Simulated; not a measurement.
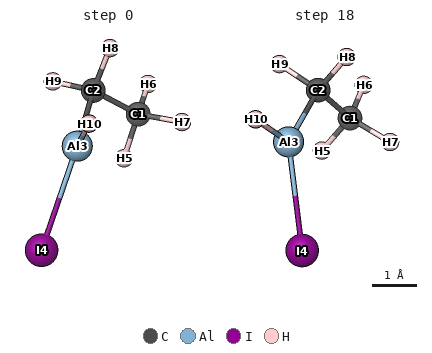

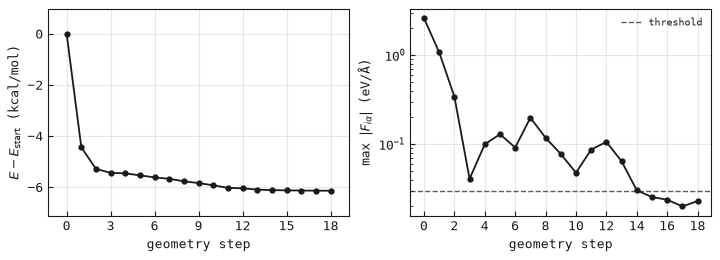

First and last geometry of a relaxation of C2H6AlI (coarse preliminary run), with the history of the run. A ball-and-stick model, seen from a free direction.

The start comes from a force field.

Method: RKS PBE-D4/def2-SVP. (force threshold 0.03 eV/Å; at most 200 steps)

> Read the history and describe the run.

It converged. Over 18 geometry steps the energy falls by 6.14 kcal/mol. Largest force component: 2.6 eV/Å at the start, 0.023 eV/Å at the end. The atom that moves furthest after the best rigid fit is H10 (1.14 Å). By element the largest moves are H 1.14 Å, I 1.04 Å, C 0.24 Å, Al 0.16 Å. Among the contacts that change: C1–C2 1.459 → 1.534 Å, C1–H5 1.159 → 1.110 Å, Al3–H10 1.637 → 1.597 Å, C1–H6 1.144 → 1.111 Å. Bond angles that change, for instance: C1–C2–Al3 110.5° → 118.4°, C2–Al3–H10 118.1° → 124.3°, H8–C2–H9 108.9° → 103.8°. Among other motions, groups turn about C2–Al3 by about 55°. The run took 24 s on 4 threads of Arm Neoverse V1, on a shared host.

| step | E − E(0), kcal/mol | largest force component, eV/Å |
| --- | --- | --- |
| 0 | 0.00 | 2.5988 |
| 1 | -4.44 | 1.0753 |
| 2 | -5.29 | 0.3424 |
| 3 | -5.44 | 0.0408 |
| 4 | -5.46 | 0.0997 |
| 5 | -5.54 | 0.1294 |
| 6 | -5.62 | 0.0917 |
| 7 | -5.67 | 0.1983 |
| 8 | -5.77 | 0.1182 |
| 9 | -5.84 | 0.0776 |
| 10 | -5.93 | 0.0478 |
| 11 | -6.03 | 0.0868 |
| 12 | -6.04 | 0.1062 |
| 13 | -6.09 | 0.0643 |
| 14 | -6.11 | 0.0303 |
| 15 | -6.12 | 0.0255 |
| 16 | -6.13 | 0.0238 |
| 17 | -6.14 | 0.0200 |
| 18 | -6.14 | 0.0230 |
